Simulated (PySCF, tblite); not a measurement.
# C₅H₁₂FGeN: geometry, infrared bands and NMR shifts

Wanted: the infrared bands and NMR shifts of C₅H₁₂FGeN (`[NH2][GeH2][C@@H]1CCC[C@@H]1F`), by calculation.

The runs use tblite 0.8.0 and PySCF 2.14.0, with density-fitted response routines of our own; the level of theory stands in each step. All values are computed, except where a source is named. Atoms are numbered from 0 throughout.

## Step 1: The molecule as given

20 atoms, charge 0, multiplicity 1; geometry from: force field or distance geometry start.

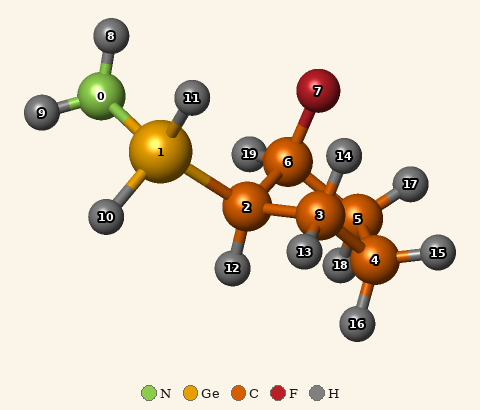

The starting geometry (nitrogen green, germanium amber, carbon orange, fluorine red, hydrogen grey), atoms numbered; sticks join atoms by distance.

## Step 2: Geometry optimisation with GFN2-xTB

The job: settings as JSON, then the geometry in Å.

```
{"job": {"kind": "relax", "xc": "GFN2-xTB", "basis": "xTB"}, "charge": 0, "multiplicity": 1}
N      3.002400     0.917600    -0.156600
Ge     1.950100    -0.583000    -0.455400
C      0.181400    -0.306400     0.183500
C     -0.884400    -1.070400    -0.611500
C     -2.117700    -0.601900     0.163000
C     -1.813900     0.866900     0.432800
C     -0.369900     1.092700    -0.029200
F     -0.396600     1.399900    -1.363700
H      3.195400     1.343100    -1.076600
H      3.857600     0.605800     0.341900
H      2.538900    -1.793200     0.353100
H      1.904800    -0.997000    -1.930900
H      0.026400    -0.601700     1.249300
H     -0.709000    -2.156200    -0.518900
H     -0.901700    -0.682500    -1.632900
H     -3.022500    -0.703500    -0.450700
H     -2.199200    -1.147800     1.130000
H     -2.493300     1.504700    -0.147900
H     -1.900300     1.059500     1.541100
H      0.146300     1.864000     0.566900
```

Run with:

```
$ OMP_NUM_THREADS=1 python probes_run.py task.json out
```

This one command runs all jobs of the session in turn.

Standard output:

```text
step      E/eV     max force
  0    -718.14703    1.663
  1    -718.33181    0.774
  2    -718.44716    0.687
  3    -718.50361    0.468
  4    -718.54522    0.429
  5    -718.57050    0.324
  6    -718.59327    0.325
  7    -718.61032    0.357
  8    -718.62375    0.327
  9    -718.63476    0.226
 10    -718.64628    0.304
 11    -718.65945    0.289
 12    -718.67315    0.354
 13    -718.68439    0.296
 14    -718.69226    0.175
 15    -718.69868    0.217
 16    -718.70582    0.196
 17    -718.71364    0.176
 18    -718.72093    0.191
 19    -718.72777    0.205
 20    -718.73576    0.214
 21    -718.74513    0.254
 22    -718.75314    0.202
 23    -718.75876    0.183
 24    -718.76351    0.179
 25    -718.76951    0.164
 26    -718.77780    0.233
 27    -718.78704    0.227
 28    -718.79558    0.181
 29    -718.80417    0.198
 30    -718.81453    0.217
 31    -718.82606    0.287
 32    -718.83629    0.264
 33    -718.84413    0.271
 34    -718.84063    0.906
 35    -718.85659    0.209
 36    -718.86120    0.139
 37    -718.86910    0.151
 38    -718.87309    0.152
 39    -718.87649    0.124
 40    -718.87937    0.109
 41    -718.88189    0.107
 42    -718.88396    0.128
 43    -718.88586    0.104
 44    -718.88749    0.071
 45    -718.88885    0.070
 46    -718.88958    0.079
 47    -718.89039    0.065
 48    -718.89101    0.051
 49    -718.89161    0.053
 50    -718.89219    0.058
 51    -718.89287    0.071
 52    -718.89367    0.065
 53    -718.89457    0.077
 54    -718.89537    0.071
 55    -718.89596    0.066
 56    -718.89643    0.066
 57    -718.89695    0.070
 58    -718.89759    0.096
 59    -718.89839    0.091
 60    -718.89928    0.067
 61    -718.90027    0.072
 62    -718.90086    0.090
 63    -718.90155    0.075
 64    -718.90203    0.052
 65    -718.90255    0.057
 66    -718.90315    0.078
 67    -718.90385    0.078
 68    -718.90441    0.043
 69    -718.90478    0.037
 70    -718.90503    0.043
 71    -718.90529    0.063
 72    -718.90560    0.047
 73    -718.90613    0.047
 74    -718.90639    0.053
 75    -718.90668    0.039
 76    -718.90692    0.041
 77    -718.90718    0.035
 78    -718.90749    0.045
 79    -718.90786    0.060
 80    -718.90826    0.051
 81    -718.90863    0.040
 82    -718.90895    0.049
 83    -718.90928    0.054
 84    -718.90969    0.072
 85    -718.91020    0.072
 86    -718.91077    0.063
 87    -718.91131    0.047
 88    -718.91177    0.059
 89    -718.91225    0.067
 90    -718.91298    0.070
 91    -718.91378    0.068
 92    -718.91445    0.064
 93    -718.91493    0.042
 94    -718.91514    0.028
 95    -718.91527    0.026
 96    -718.91545    0.035
 97    -718.91564    0.039
 98    -718.91581    0.038
 99    -718.91596    0.060
100    -718.91615    0.047
101    -718.91642    0.042
102    -718.91671    0.044
103    -718.91689    0.031
104    -718.91701    0.030
105    -718.91714    0.031
106    -718.91734    0.037
107    -718.91758    0.041
108    -718.91780    0.028
109    -718.91791    0.020
110    -718.91797    0.018
111    -718.91803    0.020
112    -718.91811    0.021
113    -718.91824    0.034
114    -718.91837    0.036
115    -718.91849    0.030
116    -718.91861    0.024
117    -718.91875    0.031
118    -718.91893    0.034
119    -718.91914    0.037
120    -718.91933    0.031
121    -718.91952    0.029
122    -718.91974    0.035
123    -718.91997    0.039
124    -718.92013    0.026
125    -718.92021    0.016
126    -718.92025    0.014
127    -718.92028    0.016
128    -718.92032    0.011
129    -718.92033    0.007
```

Relaxation path: (not every step is listed)

```
step  energy from step 0 (eV)  largest force (eV/Å)
   0                   0.0000                1.6632
   1                  -0.1848                0.7738
   2                  -0.3001                0.6868
   3                  -0.3566                0.4684
   4                  -0.3982                0.4287
   5                  -0.4235                0.3235
   6                  -0.4462                0.3248
   7                  -0.4633                0.3574
   8                  -0.4767                0.3270
  19                  -0.5807                0.2050
  30                  -0.6675                0.2175
  41                  -0.7349                0.1075
  52                  -0.7466                0.0650
  63                  -0.7545                0.0746
  74                  -0.7594                0.0525
  85                  -0.7632                0.0718
  96                  -0.7684                0.0347
 107                  -0.7706                0.0406
 118                  -0.7719                0.0340
 124                  -0.7731                0.0259
 125                  -0.7732                0.0158
 126                  -0.7732                0.0136
 127                  -0.7733                0.0156
 128                  -0.7733                0.0108
 129                  -0.7733                0.0066
```

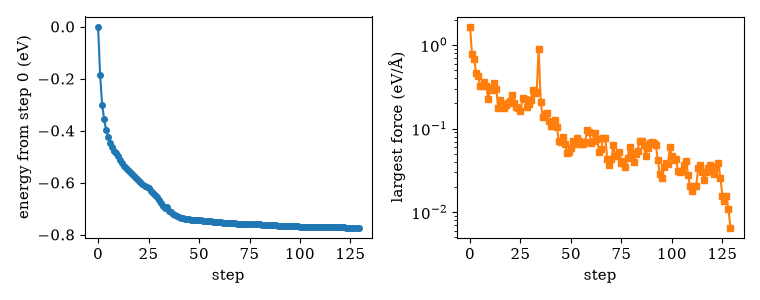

Energy and largest force along the relaxation.

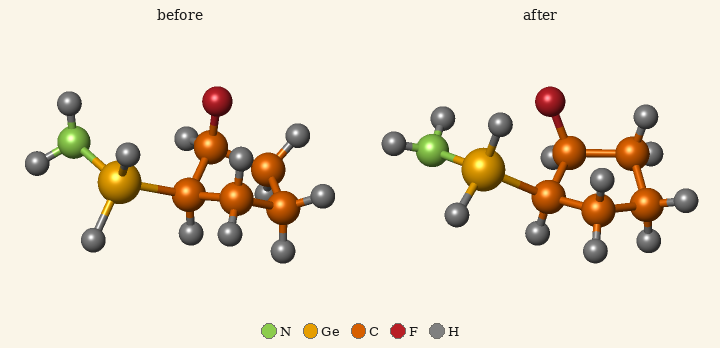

The geometry before (left) and after (right).

Distances of close pairs at the start and the end, largest changes first:

```
   bond  before (Å)  after (Å)  change (Å)
 Ge1–C2       1.901      1.987      +0.086
Ge1–H10       1.570      1.506      -0.064
 N0–Ge1       1.857      1.816      -0.041
 C5–H18       1.128      1.089      -0.039
  C6–F7       1.370      1.399      +0.029
  N0–H9       1.038      1.010      -0.028
 C2–H12       1.117      1.092      -0.025
 C4–H16       1.113      1.092      -0.022
```

The final coordinates are the input of the step that follows.

## Step 3: Harmonic vibrations with GFN2-xTB

The job: settings as JSON, then the geometry in Å.

```
{"job": {"kind": "ir", "xc": "GFN2-xTB", "basis": "xTB"}, "charge": 0, "multiplicity": 1}
N      3.065533     0.664245     0.000816
Ge     1.919723    -0.536120    -0.737023
C      0.215475    -0.414534     0.276924
C     -0.923437    -1.268868    -0.278382
C     -2.176135    -0.558241     0.225017
C     -1.839102     0.922534     0.040581
C     -0.321585     1.013667     0.226188
F      0.245969     1.669966    -0.871086
H      2.795134     1.632846    -0.099762
H      4.035331     0.580306    -0.267691
H      2.578420    -1.873868    -0.526502
H      1.651232    -0.371342    -2.216792
H      0.387639    -0.680837     1.322044
H     -0.859280    -2.305159     0.051062
H     -0.904831    -1.251985    -1.370731
H     -3.074277    -0.846358    -0.319451
H     -2.327548    -0.778740     1.283614
H     -2.074575     1.238012    -0.976652
H     -2.379311     1.565420     0.733572
H     -0.019524     1.609735     1.091525
```

Standard output:

```text
mode    cm-1     km/mol
  1      38.9      0.64
  2      72.6      1.44
  3     115.3      0.10
  4     163.2      6.21
  5     205.7      1.35
  6     228.8     38.04
  7     249.3      0.62
  8     349.0     11.27
  9     405.8     23.01
 10     452.7     39.65
 11     529.5     87.97
 12     557.1     72.64
 13     598.0     87.09
 14     653.0     71.83
 15     670.7    149.13
 16     681.6     50.56
 17     703.3     19.00
 18     812.8    259.46
 19     840.9    118.64
 20     852.4     15.29
 21     872.3     40.57
 22     913.2      6.43
 23     972.3      6.42
 24     988.5      3.87
 25    1011.4     41.41
 26    1033.9      6.37
 27    1090.1      6.81
 28    1122.9     14.36
 29    1135.6     21.31
 30    1169.5      0.48
 31    1192.7     12.61
 32    1213.1      0.23
 33    1248.8      3.05
 34    1278.1      2.32
 35    1285.2      3.55
 36    1313.6      2.79
 37    1317.3     11.64
 38    1324.4      0.21
 39    1471.2      2.01
 40    1482.9      0.45
 41    1496.3      0.59
 42    1498.5     32.16
 43    1887.6    322.71
 44    1977.2    501.38
 45    2939.4      9.79
 46    2951.2     50.45
 47    2959.1     30.00
 48    2977.3     42.01
 49    2998.9     25.28
 50    3003.2     62.05
 51    3008.3     55.54
 52    3013.4     45.02
 53    3425.5      0.52
 54    3452.5      2.86
```

Which atoms move in the most intense modes:

```
cm⁻¹  km/mol                                 atoms
 530    88.0  H8 19 %, N0 18 %, H11 16 %, H10 15 %
 557    72.6             C4 16 %, C5 12 %, N0 11 %
 598    87.1           N0 31 %, H10 20 %, H11 14 %
 671   149.1                    H11 40 %, H10 18 %
 813   259.5  H8 26 %, H10 22 %, H9 21 %, H11 21 %
 841   118.6           H10 46 %, H11 28 %, H8 13 %
1888   322.7                              H11 90 %
1977   501.4                              H10 90 %
```

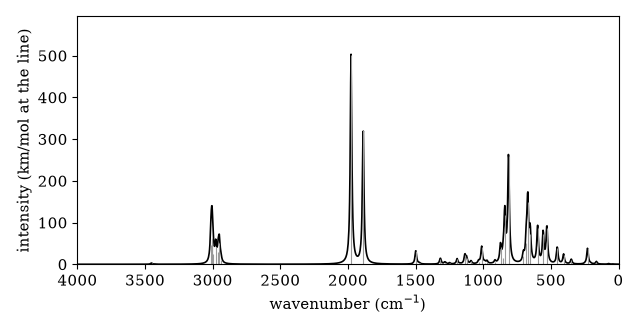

The infrared spectrum from these modes, unscaled. Lines are broadened to a width of 14 cm⁻¹ (Lorentzian).

## Step 4: Nuclear shieldings: PBE0/pcSseg-1

Settings changed since step 3:

```diff
@@ -1,2 +1,2 @@
-{"job": {"kind": "ir", "xc": "GFN2-xTB", "basis": "xTB"}, "charge": 0, "multiplicity": 1}
+{"job": {"kind": "nmr", "xc": "PBE0", "basis": "pcSseg-1"}, "charge": 0, "multiplicity": 1}
 N      3.065533     0.664245     0.000816
```

Level: GIAO PBE0/pcSseg-1 NMR shielding, non-relativistic, gas phase.

Standard output:

```text
coarse grid: 73400 points
cycle   1  E = -2428.3250944509  dE =  2.118e-01  |g| = 1.052e+00  |ddm| = 4.032e+00
cycle   2  E = -2428.2434329313  dE =  8.166e-02  |g| = 1.219e+00  |ddm| = 1.331e+00
cycle   3  E = -2428.4431866498  dE = -1.998e-01  |g| = 1.338e-01  |ddm| = 8.651e-01
cycle   4  E = -2428.4460656945  dE = -2.879e-03  |g| = 5.561e-02  |ddm| = 1.229e-01
cycle   5  E = -2428.4465551235  dE = -4.894e-04  |g| = 8.846e-03  |ddm| = 4.561e-02
cycle   6  E = -2428.4465723894  dE = -1.727e-05  |g| = 2.558e-03  |ddm| = 1.090e-02
cycle   7  E = -2428.4465737823  dE = -1.393e-06  |g| = 6.280e-04  |ddm| = 2.718e-03
final grid: 156144 points
cycle   8  E = -2428.4465713854  dE = -5.459e-08  |g| = 7.589e-04  |ddm| = 2.898e-03
cycle   9  E = -2428.4465712732  dE =  1.122e-07  |g| = 1.063e-03  |ddm| = 1.681e-03
cycle  10  E = -2428.4465715147  dE = -2.415e-07  |g| = 8.167e-05  |ddm| = 9.348e-04
cycle  11  E = -2428.4465715158  dE = -1.128e-09  |g| = 1.635e-05  |ddm| = 7.817e-05
cycle  12  E = -2428.4465715159  dE = -3.729e-11  |g| = 2.867e-06  |ddm| = 1.328e-05
converged SCF energy = -2428.4465715159

GIAO shielding tensors (ppm)
atom      isotropic    diamagn.    paramagn.     s11        s22        s33       span
  0 N      267.928     315.886     -47.958    231.391    265.300    307.093     75.702
  1 Ge    1403.096    2754.462   -1351.366   1260.521   1395.029   1553.738    293.217
  2 C      145.111     252.611    -107.500    117.264    156.605    161.465     44.202
  3 C      156.470     247.103     -90.633    132.493    164.752    172.166     39.673
  4 C      154.095     249.158     -95.063    124.345    161.836    176.104     51.758
  5 C      148.701     249.274    -100.573    121.322    153.000    171.782     50.460
  6 C       84.665     243.966    -159.301     41.210     78.749    134.037     92.827
  7 F      354.253     477.197    -122.945    287.517    369.366    405.875    118.358
  8 H       31.774      31.992      -0.217     22.047     30.354     42.923     20.876
  9 H       32.004      28.334       3.670     22.995     27.004     46.013     23.017
 10 H       27.320      29.195      -1.875     20.497     22.704     38.760     18.263
 11 H       26.754      29.485      -2.731     20.441     22.203     37.617     17.177
 12 H       29.928      33.500      -3.571     26.196     28.359     35.230      9.034
 13 H       30.007      30.710      -0.703     24.422     28.412     37.188     12.766
 14 H       30.113      31.603      -1.490     24.665     30.288     35.387     10.722
 15 H       29.663      29.104       0.559     24.816     26.625     37.546     12.730
 16 H       30.295      30.520      -0.225     25.498     27.826     37.560     12.062
 17 H       29.760      30.238      -0.478     25.316     28.395     35.569     10.253
 18 H       29.283      29.425      -0.143     24.570     27.340     35.939     11.369
 19 H       26.250      31.823      -5.574     23.587     25.603     29.559      5.972
```

Wall time 88 s (1 thread of Intel Xeon at 2.70GHz, shared host); peak memory 0.97 GiB.

Shifts follow as δ = σ(reference) − σ, with reference shieldings (ppm) from runs at the same level and on the same kind of geometry: 1H TMS 31.72, 13C TMS 186.9, 19F CFCl3 170.9, 15N NH3 267.7, 73Ge GeMe4 1331. The references are single molecules in the gas phase, so shifts against H2O, NH3, PH3, H3PO4 or CFCl3 are not on the usual liquid scales and can be off by tens of ppm. Atoms listed in one row are averaged.

```
 atoms                             environment  σ (ppm)  δ (ppm)
    C6                      sp3 CH bonded to F     84.7    102.3
    C2                     sp3 CH bonded to Ge    145.1     41.8
    C5                       sp3 CH2 in a ring    148.7     38.2
    C4                       sp3 CH2 in a ring    154.1     32.8
    C3                       sp3 CH2 in a ring    156.5     30.5
   H19       hydrogen on an sp3 CH bonded to F    26.25     5.47
   H11  hydrogen on a germanium bonded to C, N    26.75     4.96
   H10  hydrogen on a germanium bonded to C, N    27.32     4.40
   H18        hydrogen on an sp3 CH2 in a ring    29.28     2.43
   H15        hydrogen on an sp3 CH2 in a ring    29.66     2.05
   H17        hydrogen on an sp3 CH2 in a ring    29.76     1.96
   H12      hydrogen on an sp3 CH bonded to Ge    29.93     1.79
   H13        hydrogen on an sp3 CH2 in a ring    30.01     1.71
   H14        hydrogen on an sp3 CH2 in a ring    30.11     1.60
   H16        hydrogen on an sp3 CH2 in a ring    30.29     1.42
H8, H9     hydrogen on a nitrogen bonded to Ge    31.89    -0.17
    N0              nitrogen bonded to Ge, 2 H    267.9     -0.2
   Ge1           germanium bonded to C, N, 2 H     1403      -72
    F7               fluorine on an sp3 carbon    354.3   -183.3
```

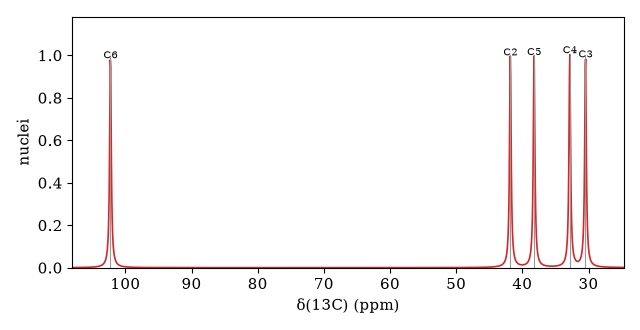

13C lines at the computed shifts, without couplings. Lines are broadened to a width of 0.29 ppm (Lorentzian).

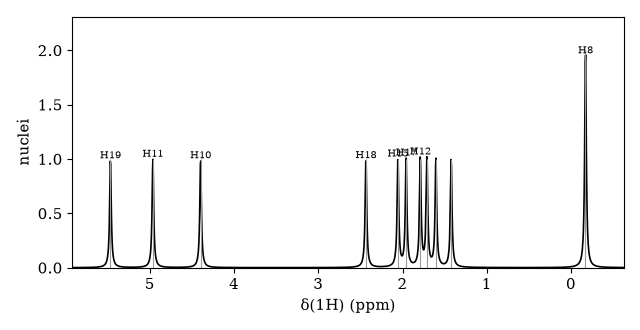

1H lines at the computed shifts, without couplings. Lines are broadened to a width of 0.02 ppm (Lorentzian).

Charges from the same density, by scheme (e):

```
atoms  Mulliken    IAO  Hirshfeld  ESP fit
   N0     -0.68  -0.81      -0.33    -1.04
  Ge1      0.70   0.77       0.36     0.51
   C2     -0.62  -0.37      -0.12    -0.08
   C3     -0.14  -0.26      -0.08    -0.22
   C4     -0.22  -0.26      -0.07     0.16
   C5     -0.19  -0.29      -0.08    -0.33
   C6      0.23   0.17       0.06     0.35
   F7     -0.35  -0.34      -0.11    -0.29
```

Mulliken charges:

N0 -0.68; Ge1 0.70; C2 -0.62; C3 -0.14; C4 -0.22; C5 -0.19; C6 0.23; F7 -0.35; H8 0.19; H9 0.18; H10 -0.04; H11 -0.04; H12 0.14; H13 0.13; H14 0.12; H15 0.12; H16 0.12; H17 0.13; H18 0.13; H19 0.11

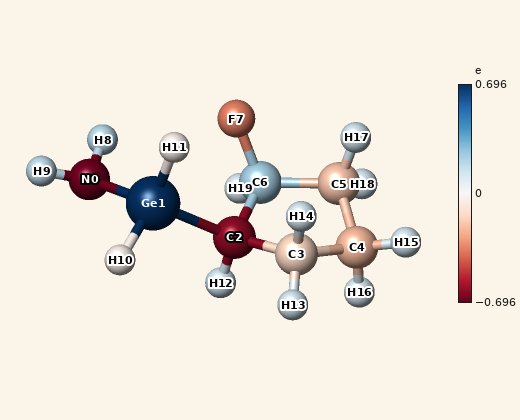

Mulliken charges, as colours on the atoms.

Mayer bond orders: N0–Ge1 0.95, Ge1–C2 0.84, C2–C3 0.97, C3–C4 1.03, C4–C5 1.04, C5–C6 1.02, C6–F7 0.82, C6–C2 0.98.

Ring of atoms C2, C3, C4, C5, C6: NICS(0) -4.6, NICS(1) -4.0, NICS(1)zz -3.1 ppm (means of both faces).

The fields below are evaluated on a grid from the run's orbitals.

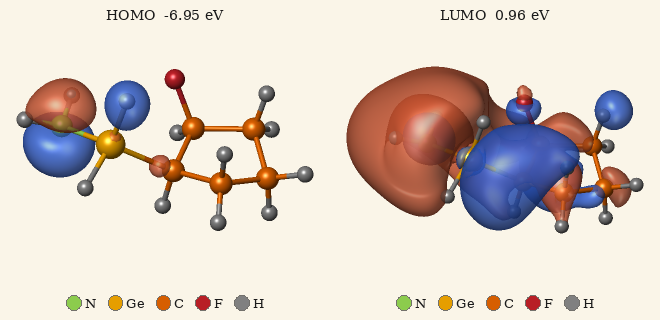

PBE0/pcSseg-1 orbitals near the gap, drawn at the value that encloses 70 % of each; the two colours are the two signs.

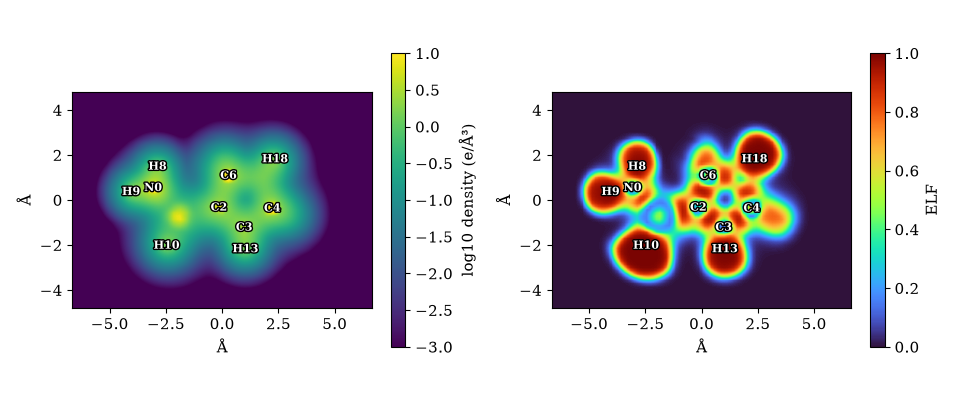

Density (left) and ELF (right) in a plane through or near 10 of the atoms.

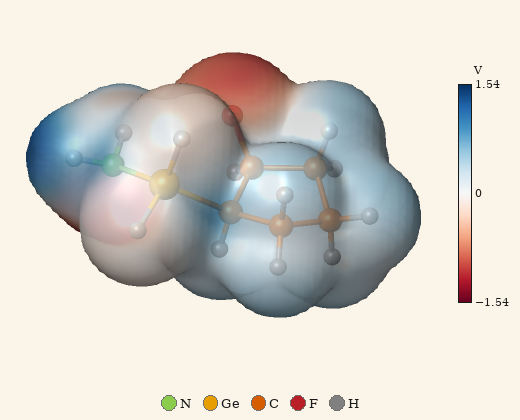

The potential that a unit positive charge feels on the 0.002 e/bohr³ surface, from -1.54 V near N0 to 1.10 V near H9.

## Step 5: Results

| quantity | value |
| --- | --- |
| strongest single infrared mode (GFN2-xTB) | 1977 cm⁻¹, 501 km/mol |
| zero-point energy (GFN2-xTB) | 100.4 kcal/mol |
| 13C shifts against TMS (PBE0/pcSseg-1) | 102.3, 41.8, 38.2, 32.8, 30.5 ppm |
| 1H shifts against TMS (PBE0/pcSseg-1, means over atoms taken as alike) | 5.47, 4.96, 4.40, 2.43, 2.05, 1.96, 1.79, 1.71, 1.60, 1.42, -0.17 ppm |
| 15N shifts against NH3 (PBE0/pcSseg-1) | -0.2 ppm |
| 73Ge shifts against GeMe4 (PBE0/pcSseg-1) | -72 ppm |
| 19F shifts against CFCl3 (PBE0/pcSseg-1) | -183.3 ppm |
| surface potential, least and greatest | -1.54 V and 1.10 V |

In words: The optimisation took 129 steps and gained 0.773 eV; among the close pairs (by a distance rule), Ge1–C2 changed most, from 1.901 to 1.987 Å. All 54 modes are real, so the xTB geometry is a minimum. The strongest single mode, at 1977 cm⁻¹, moves mainly H10. Unscaled tight-binding wavenumbers are off by several per cent, some by more. Its intensities can rank the bands wrongly. The most deshielded carbon is C6 (sp3 CH bonded to F), at 102.3 ppm: deshielded by the electronegative neighbour. H19 (hydrogen on an sp3 CH bonded to F) lies farthest downfield among hydrogen, at 5.47 ppm; its carbon carries F, hence the downfield position. At PBE0/pcSseg-1: Shielding is most anisotropic at Ge1 (span 293 ppm, paramagnetic term -1351 ppm). Spin-orbit coupling is left out, which matters for shieldings and couplings at and beside the heavy atoms.
